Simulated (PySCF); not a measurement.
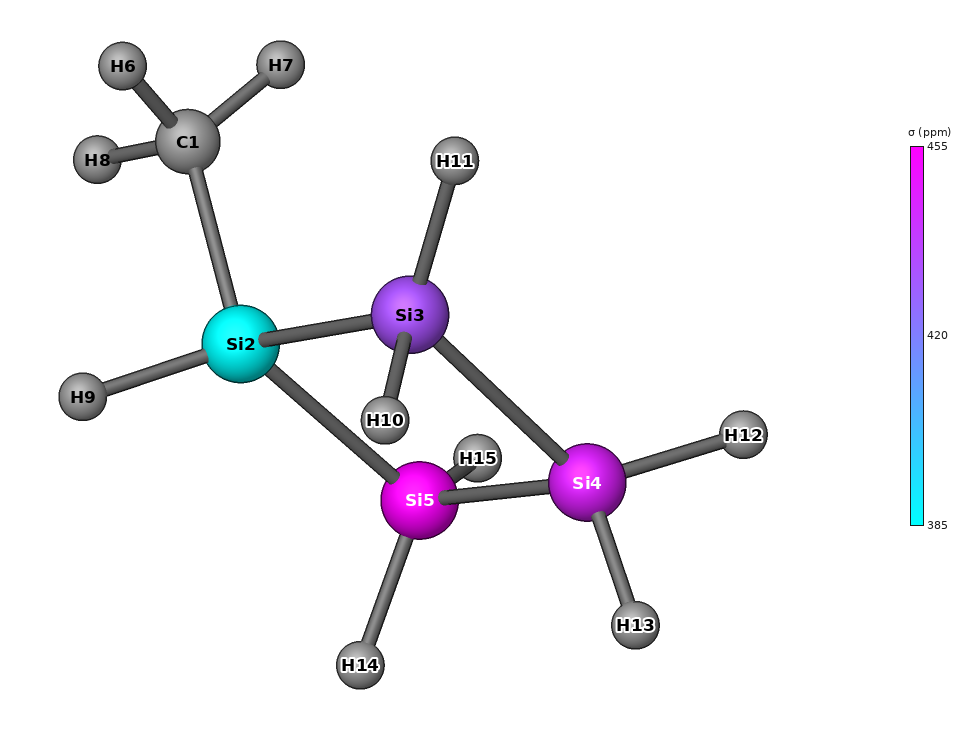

Atoms are coloured by their isotropic NMR shieldings (Si only, the others grey). Geometry: a distorted geometry made from a computed GFN2-xTB structure, not a minimum. Method: GIAO PBE0/pcSseg-1 NMR shielding, non-relativistic, gas phase (PySCF 2.14.0).

Give the isotropic NMR shieldings of the Si atoms atom by atom.

```json
{"atom": "Si2", "σ (ppm)": "385.1"}
{"atom": "Si3", "σ (ppm)": "432.0"}
{"atom": "Si4", "σ (ppm)": "445.9"}
{"atom": "Si5", "σ (ppm)": "454.6"}
```

Cost: the PBE0/pcSseg-1 NMR shielding run behind this (15 atoms in its input) took 15 s (wall time) on one thread (processor not recorded).
